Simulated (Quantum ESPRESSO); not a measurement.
# Band structure of Bi

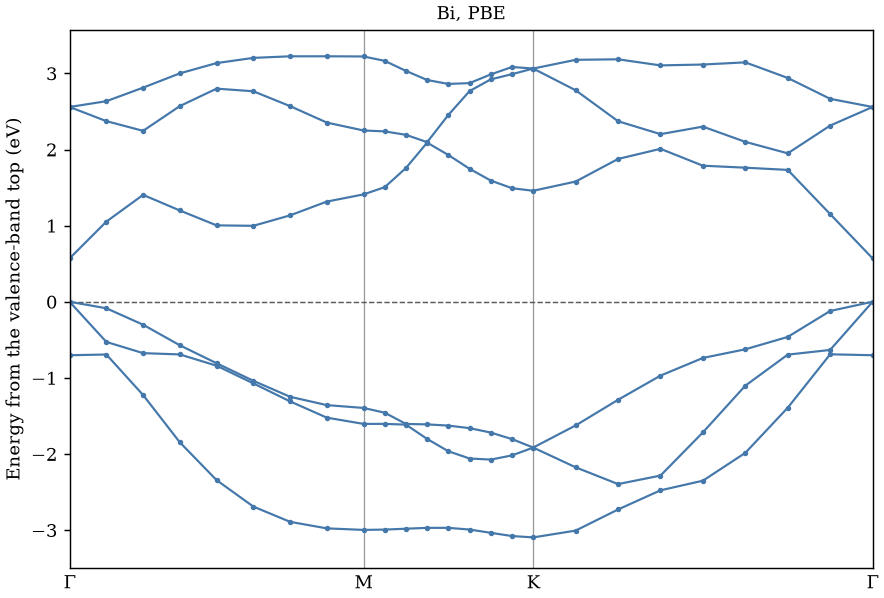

A single layer of Bi with a hexagonal cell, 1.7 Å from its lowest to its highest nuclei; a = 4.360 Å in the plane. The plot shows bands computed with PBE in Quantum ESPRESSO (a plane-wave cutoff of 1034 eV). Dots are the computed points. Zero is the top of the valence band.

Both band edges lie at Γ on this path. The smallest gap on the path, 0.57 eV, is a vertical one to within 0.01 eV. The top valence bands (3 of them) reach down to −3.1 eV. Spin–orbit coupling is left out.

```
point  highest filled (eV)  lowest empty (eV)  difference (eV)
    Γ                 0.00               0.57             0.57
    M                −1.39               1.41             2.81
    K                −1.92               1.46             3.37
```

Wall times in the study that this comes from, which may hold more runs than are used here (Quantum ESPRESSO's pw.x, PBE, Bi, 2 atoms, cutoff 76 Ry), all on 8 MPI ranks of Arm Neoverse V1, shared host:

| run | k-mesh | wall time |
| --- | --- | --- |
| SCF | 9×9×1 | 20 s |
| bands at fixed density | – | 10 s |

Each time is that of one step. Some steps read the files of earlier runs, which need not all be listed here.

[This study's Quantum ESPRESSO runs used version 7.5.]
